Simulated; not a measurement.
# Stretching the linear Pr chain, moments started antiparallel, part 2 of 3

Does stretching change the magnetism or the channel count of the linear Pr chain, moments started antiparallel?

DFT PBE, plane waves, PAW; relaxation of a chain's period (the session's first sound run).

So far, absolute moment (μB): step 2 (relaxation of atoms and period) 4.50.

In doubt: warnings of the run leave room for a lower electronic state, so energies may not be the lowest and differences between runs may mislead; a part-filled 4f shell, where there is one, can sit in one of many states, so energies may not be the lowest and differences between runs may mislead.

### 3. The chain at a fixed length, period over the relaxed period 0.88, k-mesh 1×1×17

This step: DFT PBE, plane waves, PAW; channels and complex bands of a perfect chain.

The period is set to 0.88 times the relaxed one: shorter bonds widen the bands.

The cell differs from the one that the last finished run ended in (c 5.584 → 4.914 Å).

File input.yaml:

```yaml
crystal:
  lattice:
    - [7.5, 0.0, 0.0]
    - [0.0, 7.5, 0.0]
    - [0.0, 0.0, 4.914129293]
  atoms:
    - { symbol: Pr, position: [0.5, 0.5, 0.0], spin: 2.17 }
    - { symbol: Pr, position: [0.5, 0.5, 0.5], spin: -2.17 }
magnetization:
  spin_polarized: true
kpoints:
  mp_grid: { grid: [1, 1, 17] }
scf:
  occupations: { method: fermi_dirac, width: 0.05 }
hamiltonian:
  xc: pbe
output:
  transmission:
    e_range: [-2, 2]
    de: 0.035
    kmesh: [1, 1]
    reduced_basis: true
    leads: [[0, 0]]
  stress: true
```

Command:

```
$ dft run input.yaml --threads 4 --pin off --max-ram 8192MiB --backend cpu --events-out ev --progress --plain --runs-dir out
```

Numbers of over 12 decimals in the logs are rounded to 6 here.

The log of the run:

```text
[...]
Crystal: 2 atoms, lattice volume = 276.420 Å³
Basis set: ecut = 420 eV, 5401 PW (Γ)
Bands: 30, of which v1, the nominal top of the filled ones, is band 13 counted from 1 (12 counted from 0)
Symmetry: 16 space group operations
[...]
k-points: 9 of 17
[...]
Starting moments: Σ|m| = 4.34 μB on 2 of 2 sites
[...]
SCF iter   1: F=—  HF=-13874.131746 eV  |F-HF|=—  |Δ(HF+E_count)|=         —  Δρ=3.51e-2 (↑3.51e-2 ↓3.51e-2)  dr2=1.70e1  dr2_m=1.47e0  M=-0.000 μB ∫|m|=2.459 μB  β_m=0.30  ethr=3.10e-3  ⟨swp⟩=6.3  Hψ=2496  notcnv=0  defer=4
[...]
SCF iter  35: F=-13864.302074 eV  HF=-13864.302074 eV  |F-HF|=8.16e-9  |Δ(HF+E_count)|=   1.02e-9  Δρ=1.10e-6 (↑9.42e-7 ↓1.10e-6)  dr2=8.38e-9  dr2_m=1.26e-9  M=-0.869 μB ∫|m|=3.860 μB  ethr=6.94e-11  ⟨swp⟩=1.7  Hψ=1469  notcnv=0
SCF 1 converged in 35 iterations: F = -13864.302074 eV  dr2 = 8.38e-9
[...]
transmission: 14 of 84 steps passed
transmission: 21 of 84 steps passed
[...]
transmission: 84 of 84 steps passed
Symmetry: 8 space group operations
SCF iter   1: F=—  HF=-13874.131746 eV  |F-HF|=—  |Δ(HF+E_count)|=         —  Δρ=3.51e-2 (↑3.51e-2 ↓3.51e-2)  dr2=1.70e1  dr2_m=1.47e0  M=-0.000 μB ∫|m|=2.459 μB  β_m=0.30  ethr=3.10e-3  ⟨swp⟩=6.3  Hψ=2496  notcnv=0  defer=4
[...]
SCF iter   8: F=—  HF=-13864.087568 eV  |F-HF|=—  |Δ(HF+E_count)|=         —  Δρ=8.04e-3 (↑8.04e-3 ↓8.04e-3)  dr2=7.32e-2  dr2_m=7.32e-2  M=-0.000 μB ∫|m|=3.699 μB  β_m=0.72  ethr=3.15e-5  ⟨swp⟩=2.0  Hψ=1024  notcnv=0  defer=56
[...]
iteration 8: the lowest order of the open f orbitals that was found in this iteration's bands is taken; the next order that was found lies 3 meV over it there
SCF iter   9: F=—  HF=-13864.333242 eV  |F-HF|=—  |Δ(HF+E_count)|=         —  Δρ=3.11e-3 (↑3.11e-3 ↓3.11e-3)  dr2=2.15e-2  dr2_m=1.27e-2  M=-0.000 μB ∫|m|=3.732 μB  β_m=0.72  ethr=3.15e-5  ⟨swp⟩=3.8  Hψ=1148  notcnv=0  defer=56
[...]
SCF iter  37: F=-13864.459600 eV  HF=-13864.459600 eV  |F-HF|=8.80e-8  |Δ(HF+E_count)|=   1.27e-8  Δρ=3.98e-6 (↑3.05e-6 ↓3.98e-6)  dr2=8.78e-8  dr2_m=1.38e-8  M=0.118 μB ∫|m|=3.621 μB  ethr=8.71e-11  ⟨swp⟩=10.0  Hψ=2630  notcnv=0
SCF 2 converged in 37 iterations: F = -13864.459600 eV  dr2 = 8.78e-8
[...]
transmission: 14 of 84 steps passed
transmission: 21 of 84 steps passed
[...]
transmission: 84 of 84 steps passed
Symmetry: 4 space group operations
[...]
the translation (0, 0, 0.5) carries every atom to within crystal.symmetry.tolerance of an atom of its element with the starting moment reversed, but both spin channels are solved: the run starts from a saved state that isn't shown to keep it, or this solve from the single point that its walk made first
[...]
SCF iter   9: F=-13864.460851 eV  HF=-13864.460851 eV  |F-HF|=1.32e-8  |Δ(HF+E_count)|=  4.67e-10  Δρ=2.69e-6 (↑2.69e-6 ↓1.86e-6)  dr2=1.22e-8  dr2_m=9.76e-9  M=0.119 μB ∫|m|=3.618 μB  ethr=4.27e-11  ⟨swp⟩=1.0  Hψ=1690  notcnv=0
SCF 3 converged in 9 iterations: F = -13864.460851 eV  dr2 = 1.22e-8
[...]
SCF iter   2: F=-13864.460851 eV  HF=-13864.460851 eV  |F-HF|=3.47e-9  |Δ(HF+E_count)|=   1.24e-9  Δρ=2.09e-6 (↑1.42e-6 ↓2.09e-6)  dr2=5.36e-9  dr2_m=6.85e-9  M=0.119 μB ∫|m|=3.618 μB  ethr=4.71e-11  ⟨swp⟩=5.5  Hψ=1489  notcnv=0
SCF 4 converged in 2 iterations: F = -13864.460851 eV  dr2 = 5.36e-9
transmission: 14 of 84 steps passed
transmission: 21 of 84 steps passed
[...]
transmission: 84 of 84 steps passed
[...]
SCF iter   7: F=-13864.460851 eV  HF=-13864.460851 eV  |F-HF|=4.53e-10  |Δ(HF+E_count)|=  9.00e-10  Δρ=2.67e-7 (↑2.67e-7 ↓2.46e-7)  dr2=4.78e-10  dr2_m=6.93e-11  M=0.119 μB ∫|m|=3.618 μB  ethr=3.48e-10  ⟨swp⟩=1.0  Hψ=1152  notcnv=0
an SCF along what the orbitals of the run's state read of its open shells (or to have them read: on a GPU, or by another smearing), with 12 of the crystal's symmetry operations given up, reached no lower state that the run goes on to. This is no proof of a minimum
Symmetry: 2 space group operations
[...]
SCF iter   7: F=-13864.465992 eV  HF=-13864.465992 eV  |F-HF|=1.27e-8  |Δ(HF+E_count)|=  1.71e-10  Δρ=1.45e-6 (↑1.12e-6 ↓1.45e-6)  dr2=1.70e-8  dr2_m=1.51e-9  M=0.309 μB ∫|m|=3.575 μB  ethr=6.52e-11  ⟨swp⟩=1.0  Hψ=1743  notcnv=0
SCF 5 converged in 7 iterations: F = -13864.465992 eV  dr2 = 1.70e-8
[...]
SCF iter   2: F=-13864.465992 eV  HF=-13864.465992 eV  |F-HF|=7.84e-9  |Δ(HF+E_count)|=  2.55e-11  Δρ=1.32e-6 (↑8.72e-7 ↓1.32e-6)  dr2=1.04e-8  dr2_m=1.40e-9  M=0.309 μB ∫|m|=3.575 μB  ethr=6.53e-11  ⟨swp⟩=6.4  Hψ=1418  notcnv=0
SCF 6 converged in 2 iterations: F = -13864.465992 eV  dr2 = 1.04e-8
transmission: 14 of 84 steps passed
transmission: 21 of 84 steps passed
[...]
transmission: 84 of 84 steps passed
[...]
SCF iter   5: F=-13864.465992 eV  HF=-13864.465992 eV  |F-HF|=1.49e-8  |Δ(HF+E_count)|=   1.22e-8  Δρ=2.20e-6 (↑2.20e-6 ↓2.16e-6)  dr2=2.07e-8  dr2_m=7.07e-9  M=0.309 μB ∫|m|=3.575 μB  ethr=3.85e-10  ⟨swp⟩=2.1  Hψ=1376  notcnv=0
[...]
SCF converged after 2 iterations
Stability not told: the SCF's own minimisation came to no verdict on its close; the lowest value that the minimisation read is 8.7e-3 (residual 1.1e-2): no lower mode is shown, and none is ruled out
Magnetization: 0.3086 μB (13.1543 up, 12.8457 down)
Absolute magnetization: 3.5726 μB (∫|ρ↑−ρ↓|, with the PAW one-centre terms)
[...]
Per-site moments (μB) at R_I (Å): [(1.716182, 1.013539), (-1.400520, 1.013539)]
Free energy (F): -13864.465992 eV
[...]
Internal energy: -13864.364393 eV  (E = F + TS)
E sigma→0 (E₀):  -13864.415193 eV
Entropy (-TS):   -0.101598 eV (-50.799 meV/atom)
Fermi energy:    0.651653 eV
[...]
--- Stress (GPa, compression-positive) ---
       -0.709262      -0.001441      -0.015024
       -0.001439      -0.709378      -0.014928
       -0.015023      -0.014932       4.784265
  P = ⅓ Tr σ = 1.1219 GPa (11.219 kbar)
--- Band table (eV; the first three rows and the last of 18) ---
  k-point 0 ↑: bands = [... 9 lower, -1.0196, -0.5843, 0.5047, 0.5561, 0.6016, 0.8299, 1.0593, 1.0764, ... 13 higher]
  k-point 1 ↑: bands = [... 9 lower, -0.9824, -0.5634, 0.5059, 0.5572, 0.6042, 0.8389, 1.0581, 1.0633, ... 13 higher]
  k-point 2 ↑: bands = [... 9 lower, -0.8744, -0.5032, 0.5107, 0.5602, 0.6128, 0.8639, 1.0434, 1.0762, ... 13 higher]
  k-point 8 ↓: bands = [... 9 lower, 0.3736, 0.4266, 0.4921, 0.5569, 0.9122, 0.9357, 1.0831, 1.1117, ... 13 higher]
--- Transmission ---
  basis      : 497 plane waves across, 7 finite elements along
  points     : 1, standing for a mesh of 1 x 1
  filling    : by the input's occupations and mesh, since the crystals that have channels conduct as metals do. If one of these is a semiconductor, that mesh has misplaced its level
  energies   : 115 from -2.000000 to 1.990000 eV about the Fermi level, 0.035000 eV apart; the leads are filled to 0.000000 eV, and channels, transmission and decay are at -0.005000 eV
  crystal 0  : Pr2, at the sites [0, 0], period 4.9141 Å: whole cells are its period
    offset         : up to 0.0000 Å between an atom of the period and one for which it stands
    filled         : 32.0 meV over the level at which it is neutral
    channels       : 1.000000e0 up, 0.000000e0 down
    conductance    : 7.0979e13 S/m² at 300 K; may be off by some 0.2 % by where its bands' edges are placed, 9.9 % from the distance to neutral
    slowest decay  : 0.1622 /Å at (0.0000, 0.0000)
```

Elapsed: 8 min, on 4 threads of Arm Neoverse V2, shared host; peak memory 0.85 GiB; 29 min of CPU time.

This step gave:

```yaml
energy_at_zero_smearing: -13864.4152 eV
total_moment: 0.3086 μB
absolute_moment: 3.573 μB
channels_at_the_energy_nearest_the_fermi_level_spin_up: 1
channels_at_the_energy_nearest_the_fermi_level_spin_down: 0
conductance_of_the_lead_as_this_run_defines_it: 0.5153 G₀
slowest_decay_in_the_lead_at_the_energy_nearest_the_fermi_level: 0.1622 Å⁻¹
band_gap: 0 eV
```

Table of open channels of the lead by energy, zero at the Fermi level:

```tsv
energy (eV)	spin up	spin down
-2.000	0	0
-1.510	2	2
-0.985	3	3
-0.495	1	2
-0.005	1	0
0.485	2	1
1.010	1	1
1.500	1	0
```

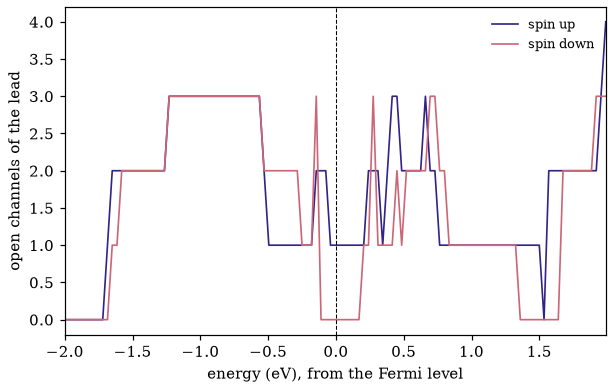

Open channels of the lead, plotted against energy.

Site moment by atom:

```tsv
atom	site moment (μB)
Pr1	1.72
Pr2	-1.40
```

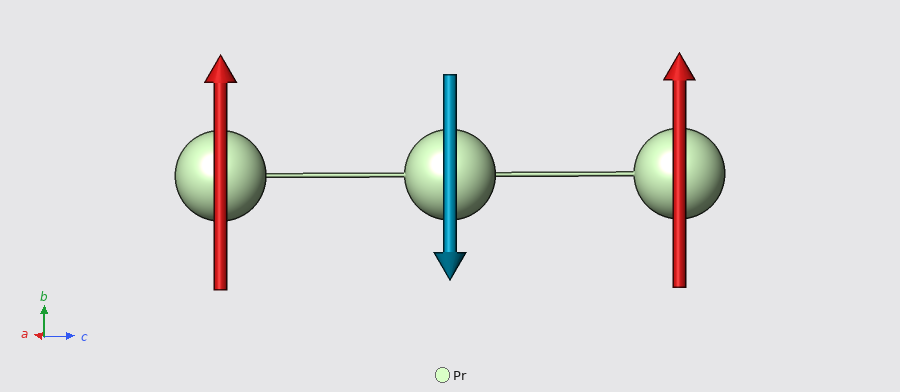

Site moment as arrows, the longest 1.72 μB. Up and down stand for the sign. Arrows give size and sign along the axis of quantisation, drawn up and down the page. The two directions have two colours. Some periodic images of atoms are drawn too.

At the computed energy nearest the Fermi level there are 1 spin-up and 0 spin-down channels, and the thermal average gives 0.515 G₀.

### 4. At a set period, period over the relaxed period 0.92, k-mesh 1×1×16

The period is set to 0.92 times the relaxed one: shorter bonds widen the bands.

The cell differs from the one that the last finished run ended in (c 4.914 → 5.137 Å).

input.yaml: that of step 3 with these lines changed.

```diff
@@ -4,3 +4,3 @@
     - [0.0, 7.5, 0.0]
-    - [0.0, 0.0, 4.914129293]
+    - [0.0, 0.0, 5.1374988063]
   atoms:
@@ -11,3 +11,3 @@
 kpoints:
-  mp_grid: { grid: [1, 1, 17] }
+  mp_grid: { grid: [1, 1, 16] }
 scf:
```

The log of the run:

```text
[...]
Crystal: 2 atoms, lattice volume = 288.984 Å³
Basis set: ecut = 420 eV, 5689 PW (Γ)
Bands: 30, of which v1, the nominal top of the filled ones, is band 13 counted from 1 (12 counted from 0)
Symmetry: 16 space group operations
[...]
k-points: 9 of 16
[...]
Starting moments: Σ|m| = 4.34 μB on 2 of 2 sites
[...]
--- Transmission ---
  basis      : 497 plane waves across, 7 finite elements along
  points     : 1, standing for a mesh of 1 x 1
[...]
crystal 0  : Pr2, at the sites [0, 0], period 5.1375 Å: whole cells are its period
[...]
filled         : 15.9 meV over the level at which it is neutral
    channels       : 3.000000e0 up, 1.000000e0 down
[...]
[key lines of the parts left out:]
SCF converged after 67 iterations
Magnetization: -0.2234 μB (12.8883 up, 13.1117 down)
Free energy (F): -13864.676298 eV
Fermi energy:    0.530226 eV
P = ⅓ Tr σ = 0.0095 GPa (0.095 kbar)
```

Elapsed: 3.7 min, on 4 threads; peak memory 0.84 GiB.

At the computed energy nearest the Fermi level there are 3 spin-up and 1 spin-down channels, and the thermal average gives 1.77 G₀.

Between step 3 and this run (period over the relaxed period 0.92 and k-mesh 1×1×16) the value for the conductance of the lead as this run defines it moves from 0.515 G₀ to 1.77 G₀ (+243 %).

### 5. At a set period, period over the relaxed period 0.96, k-mesh 1×1×15

The period is set to 0.96 times the relaxed one: shorter bonds widen the bands.

The cell differs from the one that the last finished run ended in (c 5.137 → 5.361 Å).

input.yaml: that of step 4 with these lines changed.

```diff
@@ -4,3 +4,3 @@
     - [0.0, 7.5, 0.0]
-    - [0.0, 0.0, 5.1374988063]
+    - [0.0, 0.0, 5.3608683196]
   atoms:
@@ -11,3 +11,3 @@
 kpoints:
-  mp_grid: { grid: [1, 1, 16] }
+  mp_grid: { grid: [1, 1, 15] }
 scf:
```

The log of the run:

```text
[...]
Crystal: 2 atoms, lattice volume = 301.549 Å³
Basis set: ecut = 420 eV, 5929 PW (Γ)
Bands: 30, of which v1, the nominal top of the filled ones, is band 13 counted from 1 (12 counted from 0)
Symmetry: 16 space group operations
[...]
k-points: 8 of 15
[...]
Starting moments: Σ|m| = 4.34 μB on 2 of 2 sites
[...]
--- Transmission ---
  basis      : 497 plane waves across, 7 finite elements along
  points     : 1, standing for a mesh of 1 x 1
[...]
crystal 0  : Pr2, at the sites [0, 0], period 5.3609 Å: whole cells are its period
[...]
filled         : 14.8 meV over the level at which it is neutral
    channels       : 1.000000e0 up, 4.000000e0 down
[...]
[key lines of the parts left out:]
SCF converged after 29 iterations
Magnetization: 0.4111 μB (13.2056 up, 12.7944 down)
Free energy (F): -13864.752130 eV
Fermi energy:    0.339777 eV
P = ⅓ Tr σ = -0.3238 GPa (-3.238 kbar)
```

It took 3.1 min on 4 threads; peak memory 0.84 GiB; 11 min of CPU time.

At the computed energy nearest the Fermi level there are 1 spin-up and 4 spin-down channels, and the thermal average gives 2.41 G₀.

Between step 3 and this run (period over the relaxed period 0.96 and k-mesh 1×1×15) the value for the conductance of the lead as this run defines it moves from 0.515 G₀ to 2.41 G₀ (+367 %).

### 6. The chain at a fixed length, period over the relaxed period 1, k-mesh 1×1×15

The period is set to 1.0 times the relaxed one, as the point of reference.

input.yaml: that of step 5 with these lines changed.

```diff
@@ -4,3 +4,3 @@
     - [0.0, 7.5, 0.0]
-    - [0.0, 0.0, 5.3608683196]
+    - [0.0, 0.0, 5.584237833]
   atoms:
```

The log of the run:

```text
[...]
Crystal: 2 atoms, lattice volume = 314.113 Å³
Basis set: ecut = 420 eV, 6195 PW (Γ)
Bands: 30, of which v1, the nominal top of the filled ones, is band 13 counted from 1 (12 counted from 0)
Symmetry: 16 space group operations
[...]
k-points: 8 of 15
[...]
Starting moments: Σ|m| = 4.34 μB on 2 of 2 sites
[...]
--- Transmission ---
  basis      : 497 plane waves across, 7 finite elements along
  points     : 1, standing for a mesh of 1 x 1
[...]
crystal 0  : Pr2, at the sites [0, 0], period 5.5842 Å: whole cells are its period
[...]
filled         : 13.2 meV over the level at which it is neutral
    channels       : 4.000000e0 up, 4.000000e0 down
[...]
[key lines of the parts left out:]
SCF converged after 2 iterations
Magnetization: -0.0000 μB (13.0000 up, 13.0000 down)
Free energy (F): -13864.783507 eV
Fermi energy:    0.277185 eV
P = ⅓ Tr σ = -0.4180 GPa (-4.180 kbar)
```

It took 3.3 min on 4 threads; peak memory 0.82 GiB; 12 min of CPU time.

The open channels of the lead by energy, zero at the Fermi level:

```tsv
energy (eV)	spin up	spin down
-1.195	0	0
-0.985	1	1
-0.810	3	3
-0.600	3	3
-0.390	1	1
-0.215	2	2
-0.005	4	4
0.205	4	4
0.415	2	2
0.590	2	2
0.800	3	3
1.010	1	1
1.185	0	0
1.395	0	0
1.605	3	3
1.815	3	3
```

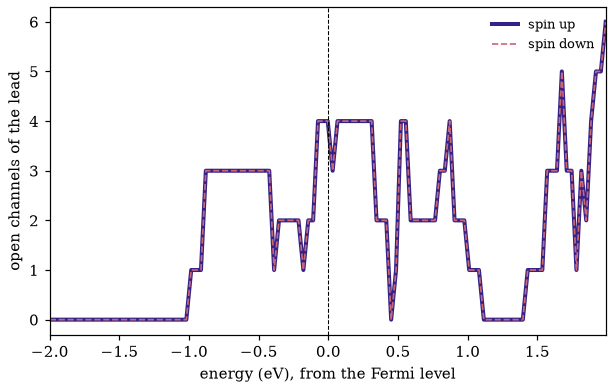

Open channels of the lead, plotted against energy.

At the computed energy nearest the Fermi level there are 4 spin-up and 4 spin-down channels, and the thermal average gives 3.84 G₀.

### 7. At a set period, period over the relaxed period 1.04, k-mesh 1×1×14

The period is set to 1.04 times the relaxed one: longer bonds narrow the bands.

The cell differs from the one that the last finished run ended in (c 5.584 → 5.808 Å).

input.yaml: that of step 6 with these lines changed.

```diff
@@ -4,3 +4,3 @@
     - [0.0, 7.5, 0.0]
-    - [0.0, 0.0, 5.584237833]
+    - [0.0, 0.0, 5.8076073463]
   atoms:
@@ -11,3 +11,3 @@
 kpoints:
-  mp_grid: { grid: [1, 1, 15] }
+  mp_grid: { grid: [1, 1, 14] }
 scf:
```

The log of the run:

```text
[...]
Crystal: 2 atoms, lattice volume = 326.678 Å³
Basis set: ecut = 420 eV, 6411 PW (Γ)
Bands: 30, of which v1, the nominal top of the filled ones, is band 13 counted from 1 (12 counted from 0)
Symmetry: 16 space group operations
[...]
k-points: 8 of 14
[...]
Starting moments: Σ|m| = 4.34 μB on 2 of 2 sites
[...]
--- Transmission ---
  basis      : 497 plane waves across, 8 finite elements along
  points     : 1, standing for a mesh of 1 x 1
[...]
crystal 0  : Pr2, at the sites [0, 0], period 5.8076 Å: whole cells are its period
[...]
filled         : 16.4 meV over the level at which it is neutral
    channels       : 4.000000e0 up, 4.000000e0 down
[...]
[key lines of the parts left out:]
SCF converged after 2 iterations
Magnetization: 0.0000 μB (13.0000 up, 13.0000 down)
Free energy (F): -13864.769001 eV
Fermi energy:    0.199939 eV
P = ⅓ Tr σ = -0.6232 GPa (-6.232 kbar)
```

The job ended after 3.5 min (4 threads; peak memory 0.83 GiB).

At the computed energy nearest the Fermi level there are 4 spin-up and 4 spin-down channels, and the thermal average gives 3.70 G₀. The change of length costs 0.012 eV a cell and leaves an absolute moment of 4.69 μB a cell.

For the conductance of the lead as this run defines it, step 3 gave 0.515 G₀; this run, with period over the relaxed period 1.04 and k-mesh 1×1×14, gives 3.70 G₀ (+618 %).

### 8. The chain at a fixed length, period over the relaxed period 1.08, k-mesh 1×1×14

The period is set to 1.08 times the relaxed one: longer bonds narrow the bands.

The cell differs from the one that the last finished run ended in (c 5.808 → 6.031 Å).

input.yaml: that of step 7 with these lines changed.

```diff
@@ -4,3 +4,3 @@
     - [0.0, 7.5, 0.0]
-    - [0.0, 0.0, 5.8076073463]
+    - [0.0, 0.0, 6.0309768596]
   atoms:
```

The log of the run:

```text
[...]
Crystal: 2 atoms, lattice volume = 339.242 Å³
Basis set: ecut = 420 eV, 6637 PW (Γ)
Bands: 30, of which v1, the nominal top of the filled ones, is band 13 counted from 1 (12 counted from 0)
Symmetry: 16 space group operations
[...]
k-points: 8 of 14
[...]
Starting moments: Σ|m| = 4.34 μB on 2 of 2 sites
[...]
--- Transmission ---
  basis      : 497 plane waves across, 8 finite elements along
  points     : 1, standing for a mesh of 1 x 1
[...]
crystal 0  : Pr2, at the sites [0, 0], period 6.0310 Å: whole cells are its period
[...]
filled         : 18.0 meV over the level at which it is neutral
    channels       : 3.000000e0 up, 3.000000e0 down
[...]
[key lines of the parts left out:]
SCF converged after 2 iterations
Magnetization: -0.0001 μB (13.0000 up, 13.0000 down)
Free energy (F): -13864.713408 eV
Fermi energy:    0.140811 eV
P = ⅓ Tr σ = -0.7360 GPa (-7.360 kbar)
```

Elapsed: 3.9 min, on 4 threads; peak memory 0.87 GiB; 15 min of CPU time.

At the computed energy nearest the Fermi level there are 3 spin-up and 3 spin-down channels, and the thermal average gives 3.14 G₀. The change of length costs 0.067 eV a cell and leaves an absolute moment of 4.88 μB a cell.

Between step 7 and this run (period over the relaxed period 1.08) the value for the conductance of the lead as this run defines it moves from 3.70 G₀ to 3.14 G₀ (-15 %).

[end of part 2 of 3]

[Logs are printed without paths, hosts, clocks, repeated set-up lines and the standing remarks that a program may print on its own settings, such as how far it seeks lower states.]

[Hosts, paths, dates, database ids (printed as entryN), source tags and the programs' standing remarks are cut or masked in the printed files.]
